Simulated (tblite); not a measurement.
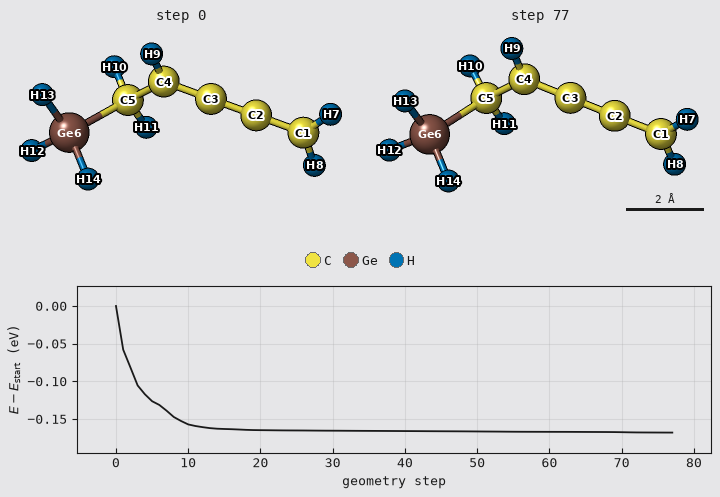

First and last geometry of a relaxation of C5H8Ge, with the history of the run. The picture is a ball-and-stick view, seen at a tilt.

These are results of GFN2-xTB geometry optimisation, gas phase (tblite 0.8.0), not measurements. 

### Read the history and describe the run.

It converged. The largest move after the best rigid fit is that of H9, 0.24 Å. Largest moves by element: H 0.24 Å, C 0.14 Å, Ge 0.07 Å. Among the contacts that change: Ge6–H14 1.553 → 1.493 Å, Ge6–H12 1.551 → 1.498 Å, Ge6–H13 1.541 → 1.497 Å, C5–Ge6 1.947 → 1.987 Å. Among the angles between lasting bonds that change: C5–C4–H9 120.5° → 116.3°, C3–C4–C5 120.1° → 124.2°, H7–C1–H8 120.5° → 117.0°. The energy falls by 0.168 eV in 77 geometry steps. Cost: 0.59 s on 1 thread of Intel(R) Xeon(R) Processor (shared host).
